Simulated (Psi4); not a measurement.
# B3LYP/6-311+G(d,p) run of [C3H5]+ (SMILES C=C[CH2+])

Aim: the vertical electron affinity of [C3H5]+ at B3LYP/6-311+G**, from 2 runs. The job is set up through a Python script.

Program for the calculation: Psi4 1.11.

## 1. The structure to begin with

The species is [C3H5]+ (8 atoms), typed as a singlet with charge +1. SMILES: `C=C[CH2+]`. Geometry: relaxed at GFN2-xTB.

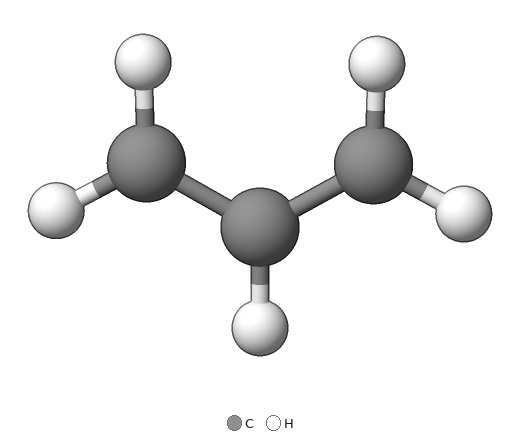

The structure, seen from a chosen angle (carbon grey, hydrogen white).

## 2. Energy and forces at B3LYP/6-311+G(d,p)

c3h5.py reads:

```python
import psi4

psi4.set_memory(1600000000)
psi4.set_num_threads(1)
psi4.core.set_output_file('psi4.out', False)

geom = psi4.geometry("""
1 1
C     -0.81575697     1.75593352    -1.20950031
C      0.54494032     0.51160555     0.62952446
C      0.46547734    -2.08472696     0.80513671
H     -1.97640786     0.73718216    -2.55963404
H     -0.77221768     3.79919989    -1.37248919
H      1.68731756     1.58633060     1.95125561
H     -0.65764359    -3.21368714    -0.48732257
H      1.52430978    -3.09181871     2.24302932
units bohr
symmetry c1
""")

psi4.set_options({
    'basis': '6-311+G**',
    'puream': True,
    'e_convergence': 1e-09,
    'd_convergence': 1e-08,
    'scf_type': 'pk',
    'dft_radial_points': 99,
    'dft_spherical_points': 590,
})

energy_value = psi4.gradient("B3LYP", molecule=geom)
print('gradient / Eh bohr^-1')
print(energy_value.np.round(6))
```

Launch:

```sh
$ python c3h5.py
```

psi4.out, cut to the lines that bear on the results:

```text
[...]
  Running in c1 symmetry.
[...]
  Nuclear repulsion =   65.336714233219467
[...]
  Multiplicity = 1
[...]
  Nalpha       = 11
  Nbeta        = 11
[...]
    Number of basis functions: 96
[...]
   @RKS iter   1:  -116.82563606098671   -2.39467e-01   6.12078e-03 DIIS/ADIIS
[...]
   @RKS iter   9:  -117.00137206768783   -9.73984e-10   3.50986e-08 DIIS
[...]
  @RKS Final Energy:  -117.00137206769477
[...]
  -Total Gradient:
     Atom            X                  Y                   Z
    ------   -----------------  -----------------  -----------------
       1        0.001402134227     0.001861954845     0.001769718764
       2       -0.004054852995    -0.004184507027    -0.004774746351
       3        0.001687369000     0.001421628514     0.001986346558
[... 4 lines of this table left out ...]
       8       -0.000798151134     0.000464997607    -0.001035013975
[...]
```

Standard output:

```text
gradient / Eh bohr^-1
[[ 1.402e-03  1.862e-03  1.770e-03]
 [-4.055e-03 -4.185e-03 -4.775e-03]
 [ 1.687e-03  1.422e-03  1.986e-03]
 [ 8.190e-04  9.670e-04  8.840e-04]
 [-1.260e-04 -1.331e-03 -9.400e-05]
 [ 7.900e-05  1.010e-04  1.150e-04]
 [ 9.920e-04  6.990e-04  1.148e-03]
 [-7.980e-04  4.650e-04 -1.035e-03]]
```

Wall time 17 s (1 thread of Intel Xeon 6975P-C (Granite Rapids), shared host); peak memory 0.77 GiB.

## 3. Doublet neutral C3H5: a single-point energy at UB3LYP/6-311+G(d,p)

run.py reads:

```python
import psi4

psi4.set_memory(1600000000)
psi4.set_num_threads(1)
psi4.core.set_output_file('output.dat', False)

geom = psi4.geometry("""
0 2
C     -0.431680     0.929200    -0.640040
C      0.288370     0.270730     0.333130
C      0.246320    -1.103190     0.426060
H     -1.045870     0.390100    -1.354500
H     -0.408640     2.010450    -0.726290
H      0.892890     0.839450     1.032560
H     -0.348010    -1.700610    -0.257880
H      0.806630    -1.636120     1.186960
symmetry c1
""")

psi4.set_options({
    'reference': 'uks',
    'puream': True,
    'e_convergence': 1e-09,
    'd_convergence': 1e-08,
    'scf_type': 'pk',
    'dft_radial_points': 99,
    'dft_spherical_points': 590,
    'maxiter': 200,
})

result = psi4.energy('b3lyp/6-311+G**')
print('E =', round(result, 9))
```

Launch:

```sh
$ python run.py
```

output.dat, cut to the lines that bear on the results:

```text
[...]
  Running in c1 symmetry.
[...]
  Nuclear repulsion =   65.336714178785371
[...]
  Multiplicity = 2
[...]
  Nalpha       = 12
  Nbeta        = 11
[...]
    Number of basis functions: 96
[...]
   @UKS iter   2:  -116.69223554533279    2.32055e-01   1.05015e-02 ADIIS/DIIS
[...]
   @UKS iter  12:  -117.29725368140612   -2.89333e-11   4.98848e-09 DIIS
[...]
   @S^2 Observed:                7.771112240E-01
[...]
  @UKS Final Energy:  -117.29725368140612
   => Energetics <=
    Nuclear Repulsion Energy =             65.3367141787853711
    One-Electron Energy =                -285.3932470734720255
    Two-Electron Energy =                 117.4155861311872115
    DFT Exchange-Correlation Energy =     -14.6563069179066741
    Empirical Dispersion Energy =           0.0000000000000000
    VV10 Nonlocal Energy =                  0.0000000000000000
    Total Energy =                       -117.2972536814061186
[...]
 Multipole Moments:
 ------------------------------------------------------------------------------------
     Multipole            Electronic (a.u.)      Nuclear  (a.u.)        Total (a.u.)
 ------------------------------------------------------------------------------------
 L = 1.  Multiply by 2.5417464519 to convert [e a0] to [Debye]
 Dipole X            :          0.2425777           -0.2258884            0.0166893
 Dipole Y            :          0.2276940           -0.2121385            0.0155555
 Dipole Z            :          0.2804694           -0.2612909            0.0191784
 Magnitude           :                                                    0.0298047
[...]
```

Standard output:

```text
E = -117.297253681
```

Run time: 22 s. Hardware: 1 thread of Intel Xeon 6975P-C (Granite Rapids), shared host; peak memory 0.77 GiB.

## 4. Summary of results

Level: B3LYP/6-311+G**.

| quantity | value |
| --- | --- |
| singlet [C3H5]+: total energy | -117.00137 Eh |
| singlet [C3H5]+: HOMO energy | -15.75 eV |
| singlet [C3H5]+: LUMO energy | -10.56 eV |
| singlet [C3H5]+: HOMO–LUMO gap | 5.19 eV |
| singlet [C3H5]+: largest force on an atom | 0.387 eV/Å |
| doublet neutral C3H5: total energy | -117.29725 Eh |
| doublet neutral C3H5: dipole moment | 0.08 D |
| doublet neutral C3H5: HOMO energy (highest over α and β) | -5.53 eV |
| doublet neutral C3H5: LUMO energy (lowest over α and β) | -2.36 eV |
| doublet neutral C3H5: ⟨S²⟩ | 0.777 |
| vertical electron affinity (to the doublet neutral) | 8.051 eV |

**Reading.** At fixed nuclei the extra electron is bound by 8.05 eV (777 kJ/mol). The largest force (singlet [C3H5]+) is 0.39 eV/Å: the shape isn't a stationary point for this species at this level.
